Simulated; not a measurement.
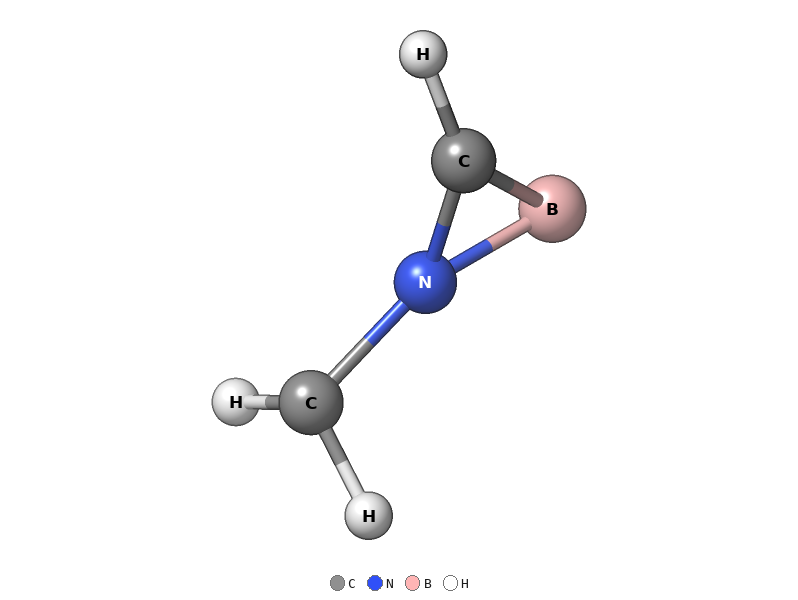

The structure as it stands in the input.

Input:

```yaml
crystal:
  periodic: [false, false, false]
  atoms:
    - {symbol: C, position_ang: [-0.331960, 0.641459, -0.271740]}
    - {symbol: N, position_ang: [0.327865, -0.520306, 0.255793]}
    - {symbol: B, position_ang: [1.401718, -1.150956, 0.974392]}
    - {symbol: C, position_ang: [0.086141, -1.802638, 0.252488]}
    - {symbol: H, position_ang: [-0.609804, -2.551724, 0.532009]}
    - {symbol: H, position_ang: [-0.571128, 1.330323, 0.545479]}
    - {symbol: H, position_ang: [0.337895, 1.160375, -0.965717]}
basis:
  gaussian: {orbitals: def2-SVPD}
total_charge: -1
hamiltonian: {xc: pbe, dispersion: d4}
relax: {f_tol: 0.03, max_steps: 250}
```

Command:

```sh
dft run in.yaml --threads 2 --pin off --events-out ev --progress --plain --max-ram 4352MiB
```

What the program printed (its end):

```
864 factors; their error is unknown
mean field -4277.46790892 eV, -157.1940462809 hartree, gradient 1.9e-5 eV, S^2 0.000000; 1 other end points of the search recorded, 0 dependent functions left out
the calculation of the forces begins
reference -4277.46794979 eV, -157.1940477830 hartree; 14, 14 occupied and 90, 90 virtual orbitals, 864 factors
Total energy: -4277.61450423 eV, -157.1994335591 hartree
Atom 0 at    -0.105824     0.682287    -0.119505 Å, force     0.000636     0.000571    -0.001048 eV/Å
Atom 1 at     0.416372    -0.487684     0.165937 Å, force     0.002240     0.002309     0.000719 eV/Å
Atom 2 at     1.615331    -1.508918     0.311640 Å, force    -0.002096     0.000845    -0.000567 eV/Å
Atom 3 at     0.158831    -1.740433     0.586445 Å, force    -0.000075    -0.003035     0.000877 eV/Å
Atom 4 at    -0.812988    -2.185468     0.859527 Å, force    -0.000148    -0.000830     0.000062 eV/Å
Atom 5 at    -1.192345     0.856992    -0.020736 Å, force    -0.000287     0.000130    -0.000024 eV/Å
Atom 6 at     0.561351     1.489758    -0.460604 Å, force    -0.000270     0.000009    -0.000019 eV/Å
Dipole moment:    -1.344069     0.544774     0.021082 e Å
```

The run behind this (7 atoms in its input) needed 16 s of wall time on 2 threads of Arm Neoverse V2. The host was shared with other jobs. The program was a development build.
